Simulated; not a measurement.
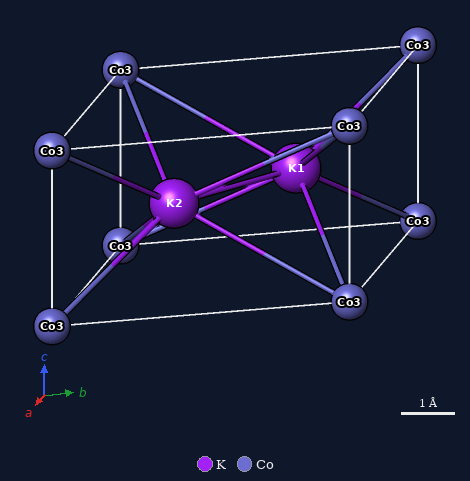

Fig. 1: The structure as given in the input (ball-and-stick view of the cell of the calculation, seen slightly off an axis; atoms are numbered from 1 in the order of the input).

**Single-point calculation of K2Co**

K2Co (P6/mmm, 3 atoms in the cell), computed with DFT, PBE, plane waves, PAW, Ueff = 4 eV on Co d.

The structure was made by swapping elements on the sites of another compound; it need not be a known phase. The run did not end well. Figures and captions count atoms from 1; the log counts them from 0 in places.

Output
```
K: projections on atomic orbitals take those of the free atom [Ne] 3s2 3p6 4s1, of charge +0.00 (hamiltonian.pseudopotentials.projection_atoms); the dataset's partial waves leave at most 2.3e-7 of an orbital's norm unspanned inside its sphere
Co: projections on atomic orbitals take those of the free atom [Ne] 3s2 3p6 3d7 4s2, of charge +0.00 (hamiltonian.pseudopotentials.projection_atoms); the dataset's partial waves leave at most 1.4e-6 of an orbital's norm unspanned inside its sphere
Engine: dft, x86_64-unknown-linux-gnu
Pseudopotentials: kind: paw
Pseudopotential: K, paw, valence charge 9, recommended cutoff 420 eV (normal), K.paw
Pseudopotential: Co, paw, valence charge 17, recommended cutoff 420 eV (normal), Co.paw
Functional definition: PBE
  parameter kappa = 0.804
  parameter beta = 0.06672455060314922
  exchange = pbe_x(kappa = kappa, mu = beta*pi^2/3)
  correlation = pbe_c(beta = beta)
Crystal: 3 atoms, lattice volume = 103.749 Å³
Basis set: ecut = 420 eV, 2027 PW (Γ), exchange–correlation on 80×80×48 points (8 copies of the dense FFT grid, shifted against one another)
Bands: 23, of which v1, the nominal top of the filled ones, is band 18 counted from 1 (17 counted from 0)
Symmetry: 24 space group operations
Space group: P6/mmm (ITA 191), of the structure as read, at distance tolerance 4.7e-5 Å
Magnetic group: BNS 191.233 (UNI 1463), of the structure as read, at distance tolerance 4.7e-5 Å
k-points: 152 of 2016
Non-local potential: K, projectors of the file, l = 0: 3, l = 1: 2, l = 2: 2
Non-local potential: Co, projectors of the file, l = 0: 3, l = 1: 2, l = 2: 3, l = 3: 1
PAW form: soft (Blöchl's): semilocal exchange-correlation on the pseudo side does not see the compensation charge
PAW one-centre angular grid: K, 110 points (default); XC on 64 Gauss nodes
PAW one-centre angular grid: Co, 590 points (default); XC on 64 Gauss nodes
Initial density: superposition of atomic densities (chi_scale 0.1, normalization cell, long waves kept (reshape's long-wave potential 0.00 eV rms))
Starting moments: Σ|m| = 2.2 μB on 1 of 3 sites
Initial wavefunctions: pseudopotential atomic-orbital guess
Functional: x = pbe(κ = 0.804, μ = 0.2195149727645171), c = pbe(β = 0.06672455060314922)
spin=Collinear: LDOS preconditioning applied to the charge; magnetization (m = ρ↑ − ρ↓) channel mixes plain (no charge-response kernel on spin).
SCF iter   1: F=—  HF=-8195.821640 eV  |F-HF|=—  |Δ(HF+E_count)|=         —  Δρ=3.36e-2 (↑1.86e-2 ↓3.36e-2)  dr2=1.61e0  dr2_m=1.64e-1  M=1.669 μB ∫|m|=1.999 μB  β_m=0.30  ethr=3.10e-3  ⟨swp⟩=6.4  Hψ=32524  notcnv=0
SCF iter   2: F=—  HF=-8196.161433 eV  |F-HF|=—  |Δ(HF+E_count)|=   3.40e-1  Δρ=4.36e-2 (↑1.54e-2 ↓4.36e-2)  dr2=2.29e0  dr2_m=2.81e-1  M=1.546 μB ∫|m|=1.918 μB  β_m=0.30  ethr=3.10e-3  ⟨swp⟩=2.0  Hψ=11363  notcnv=0  defer=197
SCF iter   3: F=—  HF=-8196.423363 eV  |F-HF|=—  |Δ(HF+E_count)|=   2.62e-1  Δρ=3.43e-2 (↑1.55e-2 ↓3.43e-2)  dr2=1.47e0  dr2_m=1.46e-1  M=1.626 μB ∫|m|=1.988 μB  β_m=0.30  ethr=3.10e-3  ⟨swp⟩=1.6  Hψ=7043  notcnv=0  defer=198
SCF iter   4: F=—  HF=-8196.351714 eV  |F-HF|=—  |Δ(HF+E_count)|=   7.16e-2  Δρ=2.73e-2 (↑1.07e-2 ↓2.73e-2)  dr2=3.51e-1  dr2_m=1.98e-1  M=1.851 μB ∫|m|=2.246 μB  β_m=1.00  ethr=3.10e-3  ⟨swp⟩=2.0  Hψ=9791  notcnv=0  defer=203
SCF iter   5: F=—  HF=-8196.415603 eV  |F-HF|=—  |Δ(HF+E_count)|=   6.39e-2  Δρ=1.52e-2 (↑1.15e-2 ↓1.52e-2)  dr2=2.79e-1  dr2_m=2.66e-2  M=1.904 μB ∫|m|=2.375 μB  β_m=1.00  ethr=1.00e-3  ⟨swp⟩=2.3  Hψ=12928  notcnv=0  defer=196
SCF iter   6: F=—  HF=-8196.481813 eV  |F-HF|=—  |Δ(HF+E_count)|=   6.62e-2  Δρ=1.28e-2 (↑1.16e-2 ↓1.28e-2)  dr2=2.26e-1  dr2_m=4.25e-3  M=1.900 μB ∫|m|=2.402 μB  β_m=1.00  ethr=7.98e-4  ⟨swp⟩=2.0  Hψ=9421  notcnv=0  defer=193
SCF iter   7: F=—  HF=-8196.510166 eV  |F-HF|=—  |Δ(HF+E_count)|=   2.84e-2  Δρ=1.02e-2 (↑1.02e-2 ↓8.94e-3)  dr2=7.27e-2  dr2_m=1.89e-3  M=1.851 μB ∫|m|=2.417 μB  β_m=1.00  ethr=6.44e-4  ⟨swp⟩=2.7  Hψ=15951  notcnv=0  defer=187
SCF iter   8: F=—  HF=-8196.726950 eV  |F-HF|=—  |Δ(HF+E_count)|=   2.17e-1  Δρ=1.69e-2 (↑9.48e-3 ↓1.69e-2)  dr2=2.63e-1  dr2_m=3.77e-2  M=1.707 μB ∫|m|=2.264 μB  β_m=0.30  ethr=2.08e-4  ⟨swp⟩=2.0  Hψ=14134  notcnv=0  defer=221
SCF iter   9: F=—  HF=-8196.734629 eV  |F-HF|=—  |Δ(HF+E_count)|=   7.68e-3  Δρ=1.66e-2 (↑5.57e-3 ↓1.66e-2)  dr2=3.13e-1  dr2_m=4.42e-2  M=1.663 μB ∫|m|=2.202 μB  β_m=0.30  ethr=2.08e-4  ⟨swp⟩=2.1  Hψ=11495  notcnv=0  defer=243
SCF iter  10: F=—  HF=-8196.811472 eV  |F-HF|=—  |Δ(HF+E_count)|=   7.68e-2  Δρ=2.72e-2 (↑7.12e-3 ↓2.72e-2)  dr2=9.98e-1  dr2_m=1.08e-1  M=1.548 μB ∫|m|=2.054 μB  β_m=0.30  ethr=2.08e-4  ⟨swp⟩=1.5  Hψ=7924  notcnv=0  defer=240
SCF iter  11: F=—  HF=-8196.890891 eV  |F-HF|=—  |Δ(HF+E_count)|=   7.94e-2  Δρ=3.24e-2 (↑7.43e-3 ↓3.24e-2)  dr2=1.56e0  dr2_m=1.54e-1  M=1.423 μB ∫|m|=1.935 μB  β_m=0.30  ethr=2.08e-4  ⟨swp⟩=2.0  Hψ=10683  notcnv=0  defer=253
SCF iter  12: F=—  HF=-8196.881128 eV  |F-HF|=—  |Δ(HF+E_count)|=   9.76e-3  Δρ=2.92e-2 (↑8.26e-3 ↓2.92e-2)  dr2=1.40e0  dr2_m=1.07e-1  M=1.364 μB ∫|m|=1.900 μB  β_m=0.30  ethr=2.08e-4  ⟨swp⟩=2.0  Hψ=9657  notcnv=0  defer=244
SCF iter  13: F=—  HF=-8196.939332 eV  |F-HF|=—  |Δ(HF+E_count)|=   5.82e-2  Δρ=4.02e-2 (↑1.09e-2 ↓4.02e-2)  dr2=2.59e0  dr2_m=2.09e-1  M=1.181 μB ∫|m|=1.743 μB  β_m=0.30  ethr=2.08e-4  ⟨swp⟩=1.5  Hψ=8625  notcnv=0  defer=256
SCF iter  14: F=—  HF=-8197.222892 eV  |F-HF|=—  |Δ(HF+E_count)|=   2.84e-1  Δρ=6.39e-2 (↑1.84e-2 ↓6.39e-2)  dr2=6.54e0  dr2_m=5.01e-1  M=0.971 μB ∫|m|=1.426 μB  β_m=0.30  ethr=2.08e-4  ⟨swp⟩=2.0  Hψ=10279  notcnv=0  defer=262
SCF iter  15: F=—  HF=-8197.420013 eV  |F-HF|=—  |Δ(HF+E_count)|=   1.97e-1  Δρ=6.09e-2 (↑2.52e-2 ↓6.09e-2)  dr2=7.18e0  dr2_m=3.08e-1  M=0.949 μB ∫|m|=1.340 μB  β_m=0.30  ethr=2.08e-4  ⟨swp⟩=1.7  Hψ=8597  notcnv=0  defer=270
SCF iter  16: F=—  HF=-8197.474864 eV  |F-HF|=—  |Δ(HF+E_count)|=   5.49e-2  Δρ=5.61e-2 (↑3.00e-2 ↓5.61e-2)  dr2=7.09e0  dr2_m=1.65e-1  M=0.940 μB ∫|m|=1.296 μB  β_m=0.30  ethr=2.08e-4  ⟨swp⟩=2.0  Hψ=11002  notcnv=0  defer=298
Mixer restart at iter 16: flushing history
spin-set hold released at iteration 16 (site moments' squared step at or under half its running peak, from the soft ceiling on): the magnetisation degrees of freedom join the quasi-Newton model from the next iteration; the mixer history was flushed
SCF iter  17: F=—  HF=-8196.839790 eV  |F-HF|=—  |Δ(HF+E_count)|=   6.35e-1  Δρ=4.45e-2 (↑1.06e-2 ↓4.45e-2)  dr2=1.44e0  dr2_m=3.17e-1  M=1.499 μB ∫|m|=1.921 μB  β_m=0.26  ethr=2.08e-4  ⟨swp⟩=3.4  Hψ=18506  notcnv=0  defer=312
SCF iter  18: F=—  HF=-8196.835761 eV  |F-HF|=—  |Δ(HF+E_count)|=   4.03e-3  Δρ=2.20e-2 (↑1.04e-2 ↓2.20e-2)  dr2=2.53e-1  dr2_m=8.74e-2  M=1.326 μB ∫|m|=1.766 μB  β_m=0.11  ethr=2.08e-4  ⟨swp⟩=2.2  Hψ=15692  notcnv=0  defer=287
SCF iter  19: F=—  HF=-8196.917776 eV  |F-HF|=—  |Δ(HF+E_count)|=   8.20e-2  Δρ=3.55e-2 (↑9.75e-3 ↓3.55e-2)  dr2=5.66e-1  dr2_m=2.94e-1  M=1.621 μB ∫|m|=2.015 μB  β_m=0.14  ethr=2.08e-4  ⟨swp⟩=2.0  Hψ=8342  notcnv=0  defer=286  recentre
SCF iter  20: F=—  HF=-8196.958882 eV  |F-HF|=—  |Δ(HF+E_count)|=   4.11e-2  Δρ=5.09e-2 (↑8.59e-3 ↓5.09e-2)  dr2=1.74e0  dr2_m=5.68e-1  M=1.767 μB ∫|m|=2.154 μB  β_m=0.04  ethr=2.08e-4  ⟨swp⟩=2.1  Hψ=10112  notcnv=0  defer=272
SCF iter  21: F=—  HF=-8197.199485 eV  |F-HF|=—  |Δ(HF+E_count)|=   2.41e-1  Δρ=7.66e-2 (↑1.06e-2 ↓7.66e-2)  dr2=5.50e0  dr2_m=1.14e0  M=2.062 μB ∫|m|=2.453 μB  β_m=0.04  ethr=2.08e-4  ⟨swp⟩=2.3  Hψ=10969  notcnv=0  defer=261  recentre
SCF iter  22: F=—  HF=-8197.336984 eV  |F-HF|=—  |Δ(HF+E_count)|=   1.37e-1  Δρ=8.52e-2 (↑1.12e-2 ↓8.52e-2)  dr2=7.16e0  dr2_m=1.43e0  M=2.206 μB ∫|m|=2.591 μB  β_m=0.12  ethr=2.08e-4  ⟨swp⟩=2.0  Hψ=9308  notcnv=0  defer=228
SCF iter  23: F=—  HF=-8197.119308 eV  |F-HF|=—  |Δ(HF+E_count)|=   2.18e-1  Δρ=4.88e-2 (↑1.24e-2 ↓4.88e-2)  dr2=1.43e0  dr2_m=6.67e-1  M=1.896 μB ∫|m|=2.388 μB  β_m=0.11  ethr=2.08e-4  ⟨swp⟩=2.7  Hψ=14658  notcnv=0  defer=214
SCF iter  24: F=—  HF=-8197.433568 eV  |F-HF|=—  |Δ(HF+E_count)|=   3.14e-1  Δρ=7.87e-2 (↑9.83e-3 ↓7.87e-2)  dr2=5.46e0  dr2_m=1.47e0  M=2.284 μB ∫|m|=2.789 μB  β_m=0.11  ethr=2.08e-4  ⟨swp⟩=2.1  Hψ=12249  notcnv=0  defer=211  recentre
SCF iter  25: F=—  HF=-8197.143228 eV  |F-HF|=—  |Δ(HF+E_count)|=   2.90e-1  Δρ=4.83e-2 (↑1.42e-2 ↓4.83e-2)  dr2=1.01e0  dr2_m=8.01e-1  M=1.941 μB ∫|m|=2.427 μB  β_m=0.39  ethr=2.08e-4  ⟨swp⟩=2.8  Hψ=12877  notcnv=0  defer=205
SCF iter  26: F=—  HF=-8197.088062 eV  |F-HF|=—  |Δ(HF+E_count)|=   5.52e-2  Δρ=3.10e-2 (↑1.61e-2 ↓3.10e-2)  dr2=2.54e-1  dr2_m=4.32e-1  M=1.765 μB ∫|m|=2.341 μB  β_m=0.10  ethr=2.08e-4  ⟨swp⟩=2.1  Hψ=12072  notcnv=0  defer=187
SCF iter  27: F=—  HF=-8197.042686 eV  |F-HF|=—  |Δ(HF+E_count)|=   4.54e-2  Δρ=1.47e-2 (↑1.31e-2 ↓1.47e-2)  dr2=1.05e-1  dr2_m=1.32e-1  M=1.579 μB ∫|m|=2.264 μB  β_m=0.22  ethr=2.08e-4  ⟨swp⟩=2.0  Hψ=9552  notcnv=0  defer=190
SCF iter  28: F=—  HF=-8196.957096 eV  |F-HF|=—  |Δ(HF+E_count)|=   8.56e-2  Δρ=1.65e-2 (↑7.88e-3 ↓1.65e-2)  dr2=1.61e-1  dr2_m=1.04e-1  M=1.509 μB ∫|m|=2.521 μB  β_m=0.72  ethr=2.08e-4  ⟨swp⟩=2.4  Hψ=13477  notcnv=0  defer=225
SCF iter  29: F=—  HF=-8197.161663 eV  |F-HF|=—  |Δ(HF+E_count)|=   2.05e-1  Δρ=1.81e-2 (↑5.02e-3 ↓1.81e-2)  dr2=4.69e-1  dr2_m=6.48e-2  M=1.948 μB ∫|m|=2.804 μB  β_m=0.94  ethr=2.08e-4  ⟨swp⟩=2.6  Hψ=15453  notcnv=0  defer=250
SCF iter  30: F=—  HF=-8197.203444 eV  |F-HF|=—  |Δ(HF+E_count)|=   4.18e-2  Δρ=1.13e-2 (↑4.61e-3 ↓1.13e-2)  dr2=2.43e-1  dr2_m=1.43e-2  M=2.104 μB ∫|m|=2.710 μB  β_m=0.97  ethr=2.08e-4  ⟨swp⟩=2.1  Hψ=11340  notcnv=0  defer=205
SCF iter  31: F=—  HF=-8197.210185 eV  |F-HF|=—  |Δ(HF+E_count)|=   6.74e-3  Δρ=4.96e-3 (↑1.28e-3 ↓4.96e-3)  dr2=2.30e-2  dr2_m=4.96e-3  M=2.001 μB ∫|m|=2.461 μB  β_m=0.98  ethr=2.08e-4  ⟨swp⟩=2.2  Hψ=10989  notcnv=0  defer=180
SCF iter  32: F=—  HF=-8197.211666 eV  |F-HF|=—  |Δ(HF+E_count)|=   1.48e-3  Δρ=1.56e-3 (↑1.00e-3 ↓1.56e-3)  dr2=2.92e-3  dr2_m=2.15e-4  M=2.041 μB ∫|m|=2.467 μB  β_m=0.99  ethr=6.57e-5  ⟨swp⟩=1.4  Hψ=7581  notcnv=0  defer=176
SCF iter  33: F=—  HF=-8197.212624 eV  |F-HF|=—  |Δ(HF+E_count)|=   9.57e-4  Δρ=9.26e-4 (↑5.82e-4 ↓9.26e-4)  dr2=9.59e-4  dr2_m=6.97e-5  M=2.054 μB ∫|m|=2.457 μB  β_m=0.94  ethr=8.34e-6  ⟨swp⟩=2.0  Hψ=7578  notcnv=0  defer=176
SCF iter  34: F=—  HF=-8197.212971 eV  |F-HF|=—  |Δ(HF+E_count)|=   3.47e-4  Δρ=9.59e-4 (↑3.20e-4 ↓9.59e-4)  dr2=1.12e-3  dr2_m=1.47e-4  M=2.073 μB ∫|m|=2.472 μB  β_m=0.97  ethr=2.74e-6  ⟨swp⟩=2.0  Hψ=8252  notcnv=0  defer=176
SCF iter  35: F=—  HF=-8197.213185 eV  |F-HF|=—  |Δ(HF+E_count)|=   2.14e-4  Δρ=2.75e-4 (↑1.71e-4 ↓2.75e-4)  dr2=8.29e-5  dr2_m=9.67e-6  M=2.062 μB ∫|m|=2.469 μB  β_m=0.96  ethr=2.74e-6  ⟨swp⟩=1.4  Hψ=7143  notcnv=0  defer=176
SCF iter  36: F=—  HF=-8197.213267 eV  |F-HF|=—  |Δ(HF+E_count)|=   8.23e-5  Δρ=1.02e-4 (↑7.60e-5 ↓1.02e-4)  dr2=1.11e-5  dr2_m=7.25e-7  M=2.058 μB ∫|m|=2.470 μB  β_m=0.97  ethr=2.37e-7  ⟨swp⟩=2.0  Hψ=7889  notcnv=0  defer=173
SCF iter  37: F=—  HF=-8197.213284 eV  |F-HF|=—  |Δ(HF+E_count)|=   1.63e-5  Δρ=4.11e-5 (↑2.93e-5 ↓4.11e-5)  dr2=1.80e-6  dr2_m=3.04e-7  M=2.055 μB ∫|m|=2.470 μB  β_m=0.98  ethr=3.18e-8  ⟨swp⟩=2.1  Hψ=8135  notcnv=0  defer=173
SCF iter  38: F=—  HF=-8197.213285 eV  |F-HF|=—  |Δ(HF+E_count)|=   1.71e-6  Δρ=2.69e-5 (↑1.63e-5 ↓2.69e-5)  dr2=5.96e-7  dr2_m=7.36e-8  M=2.055 μB ∫|m|=2.470 μB  β_m=0.99  ethr=5.15e-9  ⟨swp⟩=2.0  Hψ=8513  notcnv=0  defer=173
SCF iter  39: F=—  HF=-8197.213286 eV  |F-HF|=—  |Δ(HF+E_count)|=   3.83e-7  Δρ=1.36e-5 (↑9.61e-6 ↓1.36e-5)  dr2=1.68e-7  dr2_m=1.36e-8  M=2.055 μB ∫|m|=2.470 μB  β_m=0.89  ethr=1.70e-9  ⟨swp⟩=2.0  Hψ=7578  notcnv=0  defer=173
iter 40 met the thresholds in force, and the SCF goes on: an eigenvalue changes by 0.90 meV, over its tolerance of 0.50 meV (output.eigenvalues, Limitations)
SCF iter  40: F=-8197.213286 eV  HF=-8197.213286 eV  |F-HF|=1.57e-8  |Δ(HF+E_count)|=   1.58e-7  Δρ=6.45e-6 (↑3.67e-6 ↓6.45e-6)  dr2=3.25e-8  dr2_m=5.19e-9  M=2.055 μB ∫|m|=2.469 μB  β_m=0.95  ethr=2.86e-10  ⟨swp⟩=5.3  Hψ=25595  notcnv=0
iter 41 met the thresholds in force, and the SCF goes on: an eigenvalue changes by 0.60 meV, over its tolerance of 0.50 meV (output.eigenvalues, Limitations)
SCF iter  41: F=-8197.213286 eV  HF=-8197.213286 eV  |F-HF|=3.98e-9  |Δ(HF+E_count)|=   2.95e-8  Δρ=3.21e-6 (↑1.04e-6 ↓3.21e-6)  dr2=9.53e-9  dr2_m=1.62e-9  M=2.055 μB ∫|m|=2.469 μB  β_m=1.00  ethr=9.28e-11  ⟨swp⟩=2.0  Hψ=20170  notcnv=0
Mixer restart at iter 41: flushing history
SCF iter  42: F=-8197.213285 eV  HF=-8197.213286 eV  |F-HF|=1.09e-6  |Δ(HF+E_count)|=   8.15e-8  Δρ=3.36e-5 (↑6.24e-6 ↓3.36e-5)  dr2=1.36e-6  dr2_m=1.90e-7  M=2.055 μB ∫|m|=2.469 μB  β_m=1.00  ethr=2.72e-11  ⟨swp⟩=2.1  Hψ=12343  notcnv=0  κ⁻¹=1.0e0(r=1)
SCF iter  43: F=-8197.213286 eV  HF=-8197.213286 eV  |F-HF|=2.95e-10  |Δ(HF+E_count)|=   7.90e-8  Δρ=5.64e-7 (↑2.00e-7 ↓5.64e-7)  dr2=5.35e-10  dr2_m=1.21e-10  M=2.055 μB ∫|m|=2.469 μB  ethr=2.72e-11  ⟨swp⟩=1.9  Hψ=21357  notcnv=0
SCF 1 converged in 43 iterations: F = -8197.213286 eV  dr2 = 5.35e-10
  greatest PAW one-centre occupation: 1.003 electrons in one spin orbital (limit 2), on the Co atom at site 2 (counted from 0), in its partial waves of l = 1
Symmetry: 8 space group operations
k-points: 344 of 2016
Initial density: read from a saved state, or passed on in memory by an earlier SCF of this step, an earlier step, the calling program or the single point that the run made first
Starting moments: Σ|m| = 2.2 μB on 1 of 3 sites; this step starts from the density that it was given
Initial wavefunctions: those read from a saved state, or passed on in memory by an earlier step or the calling program
spin=Collinear: LDOS preconditioning applied to the charge; magnetization (m = ρ↑ − ρ↓) channel mixes plain (no charge-response kernel on spin).
iter 1 solved again at ethr=1.54e-12 eV; its pass at ethr=2.86e-6 eV (dr2=5.40e-10 eV) is discarded
SCF iter   1: F=—  HF=-8197.213286 eV  |F-HF|=—  |Δ(HF+E_count)|=         —  Δρ=5.66e-7 (↑1.98e-7 ↓5.66e-7)  dr2=5.41e-10  dr2_m=1.21e-10  M=2.055 μB ∫|m|=2.469 μB  ethr=1.54e-12  ⟨swp⟩=1.0  Hψ=89491  notcnv=0
SCF iter   2: F=-8197.213286 eV  HF=-8197.213286 eV  |F-HF|=3.67e-8  |Δ(HF+E_count)|=   2.70e-9  Δρ=6.15e-6 (↑9.26e-7 ↓6.15e-6)  dr2=4.68e-8  dr2_m=6.90e-9  M=2.055 μB ∫|m|=2.469 μB  ethr=1.54e-12  ⟨swp⟩=1.0  Hψ=72963  notcnv=0
SCF 2 converged in 2 iterations: F = -8197.213286 eV  dr2 = 4.68e-8
Symmetry: 12 space group operations
k-points: 224 of 2016
spin=Collinear: LDOS preconditioning applied to the charge; magnetization (m = ρ↑ − ρ↓) channel mixes plain (no charge-response kernel on spin).
```

This output came from the following input.

The input
```yaml
crystal:
  lattice:
    - [5.8925679902, 0.0, 0.0]
    - [-2.9462839951, 5.103113573, 0.0]
    - [0.0, 0.0, 3.4501826553]
  atoms:
    - { symbol: K, position: [0.3333333333, 0.6666666667, 0.5] }
    - { symbol: K, position: [0.6666666667, 0.3333333333, 0.5] }
    - { symbol: Co, position: [0.0, 0.0, 0.0], spin: 2.2 }
basis:
  ecutwfc: 420
kpoints:
  mp_grid: { grid: [12, 12, 14] }
hamiltonian:
  xc: pbe
  hubbard: { sites: [{ species: Co, l: d, u_eff: 4.0 }], double_counting: fll }
scf:
  occupations: { method: gaussian, width: 0.1 }
  mixing: { preconditioner: ldos }
output:
  forces: true
  eigenvalues: true
  stress: true
magnetization:
  spin_polarized: true
```

Run as:
```bash
dft run input.yaml --threads 1 --pin off --max-ram 2560MiB --backend cpu --events-out ev --progress --plain --runs-dir out
```

What the run reported

- outcome: stopped at the time limit
- space group (tolerance 0.01 Å): P6/mmm (191)
- hardware: 1 thread of Intel Xeon (Granite Rapids), 192 GiB of memory available, shared host
- wall time: 2 min
- peak memory: 1.7 GiB

Settings chosen away from the usual ones: scf.mixing.preconditioner set to ldos; hamiltonian.hubbard set to {"sites": [{"species": "Co", "l": "d", "u_eff": 4.0}], "double_counting": "fll"}. The run was cut off by its time limit, so the output is incomplete. Notes on the run: the search outside the symmetry group is no proof of a minimum.
